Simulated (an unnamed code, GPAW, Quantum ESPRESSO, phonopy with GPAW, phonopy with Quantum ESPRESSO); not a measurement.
## TlH3 (Pm-3m): modes at Γ in several programs

Is this structure of TlH3 (Pm-3m) stable at the zone centre, and do the programs agree?

Method: DFT LDA, scalar-relativistic, plane waves, PAW (first level), in the unnamed code.

The structure was built from a prototype and need not be the compound's stable phase.

### Step 1. Starting point

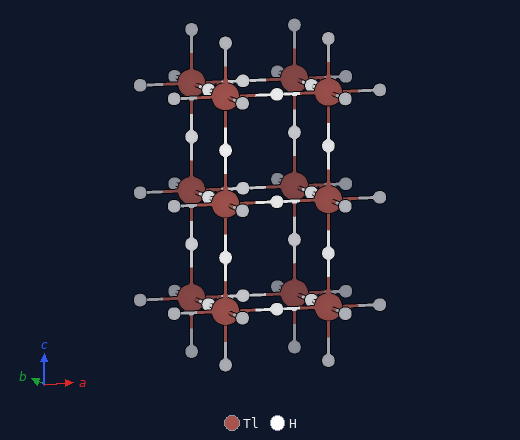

Start, viewed slightly off an axis; thallium brown, hydrogen white. 1×1×2 cells are drawn. Some periodic images of atoms are drawn too.

### Step 2. A first look

A cheap run with smearing and empty bands tells whether the crystal has a gap, which sets the smearing width and the k meshes later on.

input.yaml

```yaml
crystal:
  lattice:
    - [4.4329, 0.0, 0.0]
    - [0.0, 4.4329, 0.0]
    - [0.0, 0.0, 4.4329]
  atoms:
    - { symbol: Tl, position: [0.0, 0.0, 0.0] }
    - { symbol: H, position: [0.5, 0.0, 0.0] }
    - { symbol: H, position: [0.0, 0.5, 0.0] }
    - { symbol: H, position: [0.0, 0.0, 0.5] }
kpoints:
  mp_grid: { grid: [4, 4, 4] }
hamiltonian:
  xc: lda
scf:
  occupations: { method: gaussian, width: 0.1 }
output:
  forces: true
  stress: true
  eigenvalues: true
```

On the command line:

```console
$ dft run input.yaml --threads 2 --pin off --max-ram 5120MiB --backend cpu --events-out ev --progress --plain --runs-dir out
```

Numbers of over 12 decimals in the logs are rounded to 6 here.

Log:

```text
Engine: dft, aarch64-unknown-linux-gnu
Pseudopotentials: kind: paw
Pseudopotential: Tl, paw, valence charge 13, recommended cutoff 420 eV (normal), Tl.paw
Pseudopotential: H, paw, valence charge 1, recommended cutoff 420 eV (normal), H.paw
Functional definition: SPW92
  exchange = slater_x
  correlation = pw_c
Crystal: 4 atoms, lattice volume = 87.109 Å³
Basis set: ecut = 420 eV, 1743 PW (Γ)
Bands: 12, of which v1, the nominal top of the filled ones, is band 8 counted from 1 (7 counted from 0)
Symmetry: 48 space group operations
Space group: Pm-3m (ITA 221), of the structure as read, at distance tolerance 4.4e-5 Å
k-points: 10 of 64
Non-local potential: Tl, projectors of the file, l = 0: 2, l = 1: 2, l = 2: 2, l = 3: 1
Non-local potential: H, projectors of the file, l = 0: 2, l = 1: 1
PAW form: soft (Blöchl's): semilocal exchange-correlation on the pseudo side does not see the compensation charge
[...]
E_smearing   = -0.009643  (= −TS)
  E_closure    = -0.000000  (closes the sum)
  Σ components = -11190.298840   (vs F -11190.298840, Δ=0.00e0)
--- Forces (eV/Å), atoms counted from 1 ---
  atom   1  Tl    -0.00000000     0.00000000     0.00000000
  atom   2  H     -0.00000000    -0.00000000    -0.00000000
  atom   3  H      0.00000000    -0.00000000     0.00000000
  atom   4  H      0.00000000    -0.00000000    -0.00000000
  max |Σ_I F_I| component: 1.77e-31 eV/Å
--- Stress (GPa, compression-positive) ---
       -8.211305      -0.000000      -0.000000
        0.000000      -8.211305       0.000000
       -0.000000       0.000000      -8.211305
  P = ⅓ Tr σ = -8.2113 GPa (-82.113 kbar)
--- Band table (eV; the first three rows and the last of 10) ---
  k-point 0: bands = [... 4 lower, -10.6025, -7.3635, 0.3188, 0.3188, 3.4384, 3.4384, 3.4384, 4.2046]
  k-point 1: bands = [... 4 lower, -10.6019, -7.0385, -1.5505, 0.3776, 3.1223, 3.7184, 3.7184, 6.4479]
  k-point 2: bands = [... 4 lower, -10.6013, -6.5471, -3.0336, 0.4387, 3.4376, 4.0572, 4.0572, 5.6530]
  k-point 9: bands = [... 4 lower, -10.6419, -4.4205, -2.5843, -2.5843, -2.5843, 5.7498, 5.7498, 5.7498]
[key lines of the parts left out:]
SCF converged after 7 iterations
Free energy (F): -11190.298840 eV
Fermi energy:    -0.180672 eV
```

Elapsed: 0.43 s, on 2 threads of Arm Neoverse V2, shared host; peak memory 0.31 GiB; 0.7 s of CPU time.

Worked out from the results:

```
pressure          : -8.211 GPa
volume per atom   : 21.78 Å³
gap on the k-mesh : 0 eV
```

No gap opens on this mesh, so smearing is kept; the start stands at -8.2 GPa.

### Step 3. Rough relaxation

The start is far from rest, so a first relaxation with loose thresholds takes it most of the way.

input.yaml: that of step 2 with these lines changed.

```diff
@@ -20 +20,6 @@
   eigenvalues: true
+relax:
+  adjacent_minimum: "off"
+  f_tol: 0.05
+  max_steps: 80
+  cell: { stress_tol: 0.5 }
```

Log:

```text
[...]
Crystal: 4 atoms, lattice volume = 87.109 Å³
Basis set: ecut = 420 eV, 1743 PW (Γ)
Bands: 12, of which v1, the nominal top of the filled ones, is band 8 counted from 1 (7 counted from 0)
Symmetry: 48 space group operations
[...]
k-points: 10 of 64
[...]
SCF iter   1: F=—  HF=-11190.321964 eV  |F-HF|=—  |Δ(HF+E_count)|=         —  Δρ=1.10e-2  dr2=9.43e-2  ethr=1.77e-3  ⟨swp⟩=6.1  Hψ=721  notcnv=0
[...]
SCF iter   7: F=-11190.298840 eV  HF=-11190.298840 eV  |F-HF|=1.33e-10  |Δ(HF+E_count)|=   5.02e-8  Δρ=1.03e-6  dr2=5.78e-10  ethr=6.25e-10  ⟨swp⟩=6.2  Hψ=542  notcnv=0
SCF 1 converged in 7 iterations: F = -11190.298840 eV  dr2 = 5.78e-10
[...]
-0.000000      -0.030964      -0.000000
        0.000000      -0.000000      -0.030964
  P = ⅓ Tr σ = -0.0310 GPa (-0.310 kbar)
--- Band table (eV; the first three rows and the last of 10) ---
  k-point 0: bands = [... 4 lower, -7.7560, -6.4927, 4.4342, 4.4342, 7.0226, 7.0226, 7.0226, 9.4138]
  k-point 1: bands = [... 4 lower, -7.7534, -5.9398, 1.0766, 4.5530, 7.5344, 7.5344, 7.9024, 11.9175]
  k-point 2: bands = [... 4 lower, -7.7507, -4.8489, -1.5261, 4.6832, 8.1971, 8.1971, 8.8582, 9.8015]
  k-point 9: bands = [... 4 lower, -7.8895, -1.0024, -0.6553, -0.6553, -0.6553, 8.9961, 8.9961, 8.9961]
--- Relaxed structure (5 steps of the walk, 5 accepted, 1 SCFs on fresh bases) ---
  F+E_penalty+E_count = -11191.40812103 eV   max|allowed force component| = 4.461e-30 eV/Å   (the final SCF, on the basis selected at the relaxed cell)
  cell:  # Å, volume = 57.3017 Å³
    - [3.855279, 0, 0]
    - [0, 3.855279, 0]
    - [0, 0, 3.855279]
  atoms:
    - { symbol: Tl, position: [0, 0, 0] }
    - { symbol: H, position: [0.500000, 0, 0] }
    - { symbol: H, position: [0, 0.500000, 0] }
    - { symbol: H, position: [0, 0, 0.5] }
[key lines of the parts left out:]
SCF converged after 5 iterations
Free energy (F): -11191.408121 eV
Fermi energy:    3.629709 eV
```

It took 2.3 s on 2 threads; peak memory 0.31 GiB; 4.2 s of CPU time.

Relaxation path:

| step | energy less that of the first step (eV) | largest force component (eV/Å) | pressure (GPa) | volume (Å³) |
| --- | --- | --- | --- | --- |
| 1 | 0.0000 | 0.0000 | -8.21 | 87.11 |
| 2 | -0.6010 | 0.0000 | -7.27 | 74.98 |
| 3 | -1.0159 | 0.0000 | -4.19 | 64.03 |
| 4 | -1.0888 | 0.0000 | 3.04 | 54.21 |
| 5 | -1.1155 | 0.0000 | 0.04 | 57.30 |
| 6* | -1.1093 | 0.0000 | -0.03 | 57.30 |

Relaxation steps marked * repeat the geometry before them on a plane-wave basis chosen anew for their cell, so energy and pressure can jump there.

Forces are held to the 48 operations that the run works with; a distortion that breaks them can't arise in this run.

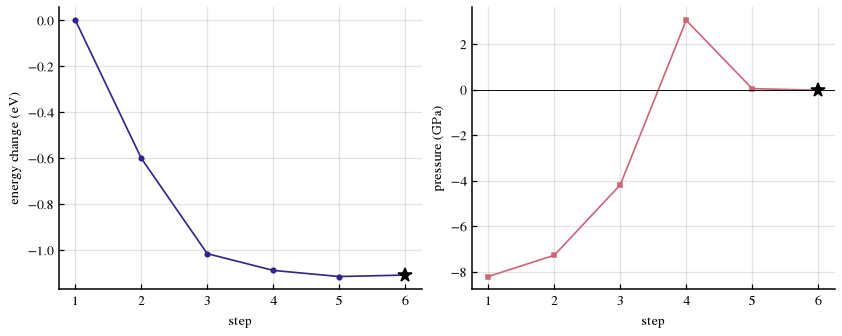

Energy and pressure along the relaxation. Stars mark steps on a basis chosen anew.

```
     cell as run  before  after   change
           a (Å)   4.433  3.855  -13.0 %
           b (Å)   4.433  3.855  -13.0 %
           c (Å)   4.433  3.855  -13.0 %
volume (Å³/atom)   21.78  14.33  -34.2 %
```

The relaxed structure:

```xyz
4
Lattice="3.8553 0.0000 0.0000 0.0000 3.8553 0.0000 0.0000 0.0000 3.8553" Properties=species:S:1:pos:R:3 pbc="T T T"
Tl    0.0000    0.0000    0.0000
H     1.9276    0.0000    0.0000
H     0.0000    1.9276    0.0000
H     0.0000    0.0000    1.9276
```

Worked out from the results:

| Property | Result |
| --- | --- |
| pressure | -0.03096 GPa |
| volume per atom | 14.33 Å³ |

### Step 4. Relaxing the cell and atoms

Harmonic phonons need atoms free of forces, and the cell at zero pressure is wanted, so the reference level first brings cell and atoms to rest.

input.yaml

```yaml
crystal:
  lattice:
    - [3.8552791775, 0.0, 0.0]
    - [0.0, 3.8552791775, 0.0]
    - [0.0, 0.0, 3.8552791775]
  atoms:
    - { symbol: Tl, position: [0.0, 0.0, 0.0] }
    - { symbol: H, position: [0.5, 0.0, 0.0] }
    - { symbol: H, position: [0.0, 0.5, 0.0] }
    - { symbol: H, position: [0.0, 0.0, 0.5] }
kpoints:
  mp_grid: { grid: [12, 12, 12] }
hamiltonian:
  xc: lda
scf:
  occupations: { method: gaussian, width: 0.1 }
output:
  forces: true
  stress: true
  eigenvalues: true
  write_density: true
  write_potential: true
  elf: true
  volumetric_format: npy
relax:
  adjacent_minimum: "off"
  f_tol: 0.005
  max_steps: 80
  cell: { stress_tol: 0.05 }
```

Log:

```text
[...]
Crystal: 4 atoms, lattice volume = 57.302 Å³
Basis set: ecut = 420 eV, 1141 PW (Γ)
Bands: 12, of which v1, the nominal top of the filled ones, is band 8 counted from 1 (7 counted from 0)
Symmetry: 48 space group operations
[...]
k-points: 84 of 1728
[...]
SCF iter   1: F=—  HF=-11191.400254 eV  |F-HF|=—  |Δ(HF+E_count)|=         —  Δρ=1.11e-2  dr2=4.44e-2  ethr=1.77e-3  ⟨swp⟩=5.9  Hψ=6072  notcnv=0
[...]
SCF iter   6: F=-11191.386153 eV  HF=-11191.386153 eV  |F-HF|=1.50e-9  |Δ(HF+E_count)|=   3.26e-8  Δρ=2.60e-6  dr2=3.32e-9  ethr=6.25e-10  ⟨swp⟩=9.4  Hψ=6551  notcnv=0
SCF 1 converged in 6 iterations: F = -11191.386153 eV  dr2 = 3.32e-9
[...]
relax step   1: F+E_penalty+E_count = -11191.38615270 eV  Δ(F+E_penalty+E_count) = +0.000e0 eV  max|allowed force component| = 1.370e-29 eV/Å  Δτ_max = 0.0000 Å  P = +0.215 GPa  Ω = 57.302 Å³  (6 SCF iters, dr2 threshold 1.00e-7 eV, accepted)
[...]
relax step   2: F+E_penalty+E_count = -11191.38601696 eV  Δ(F+E_penalty+E_count) = +1.357e-4 eV  max|allowed force component| = 8.009e-31 eV/Å  Δτ_max = 0.0000 Å  P = -0.092 GPa  Ω = 57.667 Å³  energy of the carried Pulay correction = -2.748e-4 eV  (4 SCF iters, dr2 threshold 1.16e-7 eV, accepted)
[...]
relax step   4: F+E_penalty+E_count = -11191.38633862 eV  Δ(F+E_penalty+E_count) = -2.077e-4 eV  max|allowed force component| = 1.572e-30 eV/Å  Δτ_max = 0.0000 Å  P = +0.002 GPa  Ω = 57.557 Å³  stress off target by 1.70e-3 GPa  SCF on the basis re-selected at this cell (its energy is not comparable with the rows above)  (4 SCF iters)
basis re-selected at this cell: Δ(F+E_penalty+E_count) = -2.077e-4 eV, ΔP = +0.002 GPa vs the last step (what re-selecting the basis moved, of the pressure what is left beyond the Pulay correction that the steps carried, after the strain that the cell walked since its last selection, with what the two solves' SCF thresholds leave and, on support functions, any second-order correction that the steps lacked; it is no m [...]
SCF converged after 4 iterations
Free energy (F): -11191.386339 eV
[...]
Internal energy: -11191.383991 eV  (E = F + TS)
E sigma→0 (E₀):  -11191.385165 eV
Entropy (-TS):   -0.002348 eV (-0.587 meV/atom)
Fermi energy:    3.508854 eV
[...]
--- Stress (GPa, compression-positive) ---
        0.001704       0.000000       0.000000
        0.000000       0.001704      -0.000000
        0.000000      -0.000000       0.001704
  P = ⅓ Tr σ = 0.0017 GPa (0.017 kbar)
--- Band table (eV; the first three rows and the last of 84) ---
  k-point 0: bands = [... 4 lower, -7.7887, -6.5030, 4.3844, 4.3844, 6.9766, 6.9766, 6.9766, 9.3555]
  k-point 1: bands = [... 4 lower, -7.7883, -6.4440, 3.7139, 4.3997, 7.0391, 7.0391, 7.2347, 9.8753]
  k-point 2: bands = [... 4 lower, -7.7874, -6.2626, 2.4128, 4.4424, 7.2179, 7.2179, 7.5590, 11.1579]
  k-point 83: bands = [... 4 lower, -7.9201, -1.0486, -0.6775, -0.6775, -0.6775, 8.9534, 8.9534, 8.9534]
--- Relaxed structure (3 steps of the walk, 3 accepted, 1 SCFs on fresh bases) ---
[...]
cell:  # Å, volume = 57.5570 Å³
    - [3.860997, 0, 0]
    - [0, 3.860997, 0.0]
    - [0, 0.0, 3.860997]
  atoms:
    - { symbol: Tl, position: [0, 0, 0] }
    - { symbol: H, position: [0.5, 0, 0] }
    - { symbol: H, position: [0, 0.5, 0] }
    - { symbol: H, position: [0, 0, 0.5] }
```

It took 6 s on 2 threads; peak memory 0.39 GiB.

The steps of the relaxation:

```csv
step,energy less that of the first step (eV),largest force component (eV/Å),pressure (GPa),volume (Å³)
1,0.0000,0.0000,0.22,57.30
2,0.0001,0.0000,-0.09,57.67
3,0.0000,0.0000,0.00,57.56
4*,-0.0002,0.0000,0.00,57.56
```

Relaxation steps marked * repeat the geometry before them on a plane-wave basis chosen anew for their cell, so energy and pressure can jump there.

The run keeps the 48 symmetry operations that it works with, so distortions that break them were not tested.

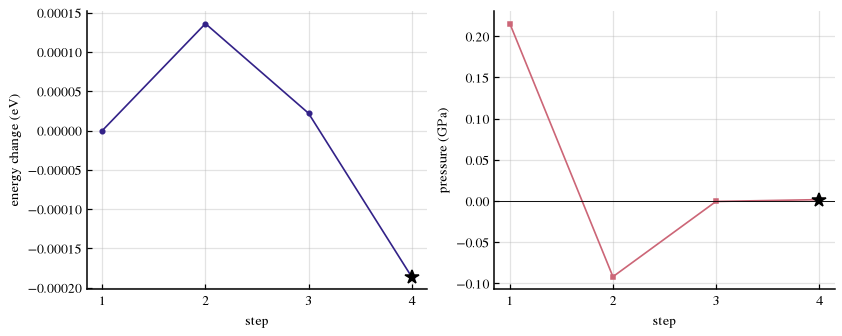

Energy and pressure along the relaxation. Stars mark steps on a basis chosen anew.

```
conventional cell, symmetrised  before  after  change
                         a (Å)   3.855  3.861  +0.1 %
                         b (Å)   3.855  3.861  +0.1 %
                         c (Å)   3.855  3.861  +0.1 %
              volume (Å³/atom)   14.33  14.39  +0.4 %
```

Worked out from the results:

| Property | Result |
| --- | --- |
| pressure | 0.001704 GPa |
| volume per atom | 14.39 Å³ |

### Step 5. Tight relaxation

Linear response wants forces and stress near zero, so the relaxation is tightened. Mesh or smearing change with it, which can move the cell a little.

input.yaml, the sections that differ from step 4:

```yaml
crystal:
  lattice:
    - [3.8609965203, 0.0, 0.0]
    - [0.0, 3.8609965203, 0.0]
    - [0.0, 0.0, 3.8609965203]
  atoms:
    - { symbol: Tl, position: [0.0, 0.0, 0.0] }
    - { symbol: H, position: [0.5, 0.0, 0.0] }
    - { symbol: H, position: [0.0, 0.5, 0.0] }
    - { symbol: H, position: [0.0, 0.0, 0.5] }
scf:
  occupations: { method: methfessel_paxton, width: 0.15 }
relax:
  adjacent_minimum: "off"
  f_tol: 0.001
  max_steps: 60
  cell: { stress_tol: 0.01 }
# kpoints, hamiltonian, output: as in step 4
```

Log:

```text
[...]
Crystal: 4 atoms, lattice volume = 57.557 Å³
Basis set: ecut = 420 eV, 1141 PW (Γ)
Bands: 12, of which v1, the nominal top of the filled ones, is band 8 counted from 1 (7 counted from 0)
Symmetry: 48 space group operations
[...]
k-points: 84 of 1728
[...]
SCF iter   1: F=—  HF=-11191.399730 eV  |F-HF|=—  |Δ(HF+E_count)|=         —  Δρ=1.12e-2  dr2=4.57e-2  ethr=1.77e-3  ⟨swp⟩=5.6  Hψ=5971  notcnv=0
[...]
SCF iter   6: F=-11191.385315 eV  HF=-11191.385315 eV  |F-HF|=1.28e-9  |Δ(HF+E_count)|=   4.29e-8  S|Δr|=    0.00e0  Δρ=2.57e-6  dr2=3.11e-9  ethr=6.25e-10  ⟨swp⟩=9.1  Hψ=6523  notcnv=0
SCF 1 converged in 6 iterations: F = -11191.385315 eV  dr2 = 3.11e-9
[...]
relax step   1: F+E_penalty+E_count = -11191.38531514 eV  Δ(F+E_penalty+E_count) = +0.000e0 eV  max|allowed force component| = 1.402e-30 eV/Å  Δτ_max = 0.0000 Å  P = -0.000 GPa  Ω = 57.557 Å³  (6 SCF iters, dr2 threshold 1.00e-7 eV, accepted)
[...]
eigensolver tolerance schedule: the retry pair's looser diagonalisation over-reported the residual by 4546.37 of it (diagonalisation noise at 0.17 of the residual, at the tolerance the schedule requests for it); recorded, not acted on — ethr = c·dr2/N_el stays at c = 1.0e-1
[...]
SCF 2 converged in 4 iterations: F = -11191.385315 eV  dr2 = 5.93e-13
relax step   2: F+E_penalty+E_count = -11191.38531514 eV  Δ(F+E_penalty+E_count) = -8.731e-10 eV  max|allowed force component| = 9.996e-31 eV/Å  Δτ_max = 0.0000 Å  P = -0.000 GPa  Ω = 57.557 Å³  stress off target by 2.56e-4 GPa  SCF on the basis re-selected at this cell (its energy is not comparable with the rows above)  (4 SCF iters)
[...]
SCF converged after 4 iterations
Stability not checked: this state was not tested for a lower state beside it, because cold or Methfessel-Paxton smearing, or corrected tetrahedra, fill the levels in a way that the test cannot read (fill_not_monotonic; see scf.lower_state_search)
Free energy (F): -11191.385315 eV
[...]
Internal energy: -11191.384465 eV  (E = F + TS)
E sigma→0 (E₀):  -11191.385103 eV
Entropy (-TS):   -0.000850 eV (-0.212 meV/atom)
Fermi energy:    3.515660 eV
[...]
--- Stress (GPa, compression-positive) ---
       -0.000256       0.000000      -0.000000
        0.000000      -0.000256       0.000000
        0.000000       0.000000      -0.000256
  P = ⅓ Tr σ = -0.0003 GPa (-0.003 kbar)
--- Band table (eV; the first three rows and the last of 84) ---
  k-point 0: bands = [... 4 lower, -7.7885, -6.5031, 4.3842, 4.3842, 6.9766, 6.9766, 6.9766, 9.3555]
  k-point 1: bands = [... 4 lower, -7.7882, -6.4440, 3.7137, 4.3994, 7.0391, 7.0391, 7.2346, 9.8752]
  k-point 2: bands = [... 4 lower, -7.7872, -6.2627, 2.4126, 4.4421, 7.2179, 7.2179, 7.5589, 11.1579]
  k-point 83: bands = [... 4 lower, -7.9200, -1.0485, -0.6777, -0.6777, -0.6777, 8.9533, 8.9533, 8.9533]
--- Relaxed structure (1 steps of the walk, 1 accepted, 1 SCFs on fresh bases) ---
[...]
cell:  # Å, volume = 57.5570 Å³
    - [3.8609965203, 0.0, 0.0]
    - [0.0, 3.8609965203, 0.0]
    - [0.0, 0.0, 3.8609965203]
  atoms:
    - { symbol: Tl, position: [0.0, 0.0, 0.0] }
    - { symbol: H, position: [0.5, 0.0, 0.0] }
    - { symbol: H, position: [0.0, 0.5, 0.0] }
    - { symbol: H, position: [0.0, 0.0, 0.5] }
```

Run time: 3.2 s. Hardware: 2 threads; peak memory 0.39 GiB; 6.2 s of CPU time.

Little changed from the start: no atom moved by 0.005 Å and no cell edge by 0.1 %.

Worked out from the results:

| Property | Result |
| --- | --- |
| pressure | -2.56e-4 GPa |

The pressure is down to 2.6e-4 GPa, small enough for phonons.

### Step 6. Reference phonons by linear response

Linear response needs no supercell and no finite shift, so it serves as the reference.

input.yaml, the sections that differ from step 5:

```yaml
scf:
  occupations: { method: fermi_dirac, width: 0.1 }
output:
  eigenvalues: true
phonons:
  method: dfpt
# crystal, kpoints, hamiltonian: as in step 5
# relax: removed
```

Log:

```text
zone centre: on kpoints.mp_grid the ground state, and the responses unless they are solved on pairs of k-points, stand on 343 of the mesh's 1728 k-points, reduced under 8 symmetry operations, with k and −k counted as one. Each operation leaves every solved displacement unchanged or reverses it
[...]
Crystal: 4 atoms, lattice volume = 57.557 Å³
Basis set: ecut = 420 eV, 1141 PW (Γ), exchange–correlation on 54×54×54 points (8 copies of the dense FFT grid, shifted against one another)
Bands: 12, of which v1, the nominal top of the filled ones, is band 8 counted from 1 (7 counted from 0)
Symmetry: 48 space group operations
k-points: 343 of 1728 (irreducible under 8 space group operations)
[...]
SCF iter   1: F=—  HF=-11191.405573 eV  |F-HF|=—  |Δ(HF+E_count)|=         —  Δρ=1.10e-2  dr2=4.43e-2  ethr=1.77e-3  ⟨swp⟩=5.9  Hψ=24606  notcnv=0
[...]
SCF iter   7: F=-11191.391497 eV  HF=-11191.391497 eV  |F-HF|=1.82e-12  |Δ(HF+E_count)|=  3.46e-10  Δρ=6.07e-8  dr2=1.16e-12  ethr=1.00e-12  ⟨swp⟩=5.3  Hψ=22731  notcnv=0
SCF 1 converged in 7 iterations: F = -11191.391497 eV  dr2 = 1.16e-12
[...]
DFPT response loops at Γ: preconditioner auto → none (partly filled bands, converged f_vac=0.154); β = 0.50; Broyden in place of MSR1
SCF converged after 7 iterations
Free energy (F): -11191.391497 eV
[...]
Internal energy: -11191.378771 eV  (E = F + TS)
E sigma→0 (E₀):  -11191.385134 eV
Entropy (-TS):   -0.012726 eV (-3.181 meV/atom)
Fermi energy:    3.446498 eV
[...]
--- Band table (eV; the first three rows and the last of 343) ---
  k-point 0: bands = [... 4 lower, -7.7893, -6.5031, 4.3848, 4.3848, 6.9764, 6.9764, 6.9764, 9.3554]
  k-point 1: bands = [... 4 lower, -7.7890, -6.4441, 3.7141, 4.4000, 7.0389, 7.0389, 7.2346, 9.8751]
  k-point 2: bands = [... 4 lower, -7.7880, -6.2627, 2.4129, 4.4427, 7.2177, 7.2177, 7.5590, 11.1578]
  k-point 342: bands = [... 4 lower, -7.9206, -1.0491, -0.6772, -0.6772, -0.6772, 8.9534, 8.9534, 8.9534]
--- Phonons (Γ-DFPT): 3 representative perturbations + reference, on 343 of 1728 k-points (Σ response iterations 10) ---
  k mesh reduced under 8 symmetry operations, with k and −k counted as one. Each operation leaves every solved displacement unchanged or reverses it
  ASR residual: 1.780e-5 → 0.000e0 eV/Å²; symmetrization residual: 8.624e-7 eV/Å²
  ASR residual per site (eV/Å²): 1.78e-5 1.26e-5 1.26e-5 1.26e-5
  Γ frequencies (cm⁻¹): 0.00 0.00 0.00 434.00 434.00 434.00 448.66 448.66 448.66 1486.18 1486.18 1486.18
  non-analytic LO–TO correction: not included (Born effective charges unavailable; polar crystals: no LO–TO splitting at Γ)
```

The job ended after 29 s (2 threads; peak memory 0.91 GiB; 57 s of CPU time).

Numbers from this step:

- sum-rule residual before enforcement: 1.78e-5 eV/Å²
- highest optical zone-centre mode (no LO-TO term): 1486 cm⁻¹
- lowest optical zone-centre mode: 434 cm⁻¹

No LO-TO term; unit eigenvectors of the mass-weighted matrix. The modes at Γ (shares of kinetic energy by element, %):

```
mode  frequency (cm⁻¹)  symmetry  Tl %  H %
   1               0.0       T1u    99    1
   2               0.0       T1u    99    1
   3               0.0       T1u    99    1
   4             434.0       T1u     1   99
   5             434.0       T1u     1   99
   6             434.0       T1u     1   99
   7             448.7       T2u     0  100
   8             448.7       T2u     0  100
   9             448.7       T2u     0  100
  10            1486.2       T1u     0  100
  11            1486.2       T1u     0  100
  12            1486.2       T1u     0  100
```

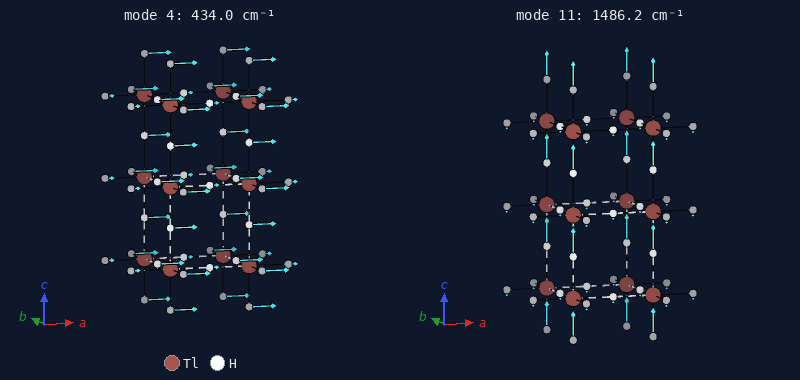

Displacement patterns of modes 4 and 11 at Γ; arrows are exaggerated. 1×1×2 cells are drawn. Some periodic images of atoms are drawn too.

The lowest optical mode at Γ lies at 434 cm⁻¹.

(Part 1 of 3 ends here.)

[Host names and launcher messages were left out of these logs when they were recorded.]

[Logs are printed without paths, hosts, clocks, repeated set-up lines and the standing remarks that a program may print on its own settings, such as how far it seeks lower states.]

[Hosts, paths, dates, database ids (printed as entryN), source tags and the programs' standing remarks are cut or masked in the printed files.]

[This study's Quantum ESPRESSO runs used version 7.5.]
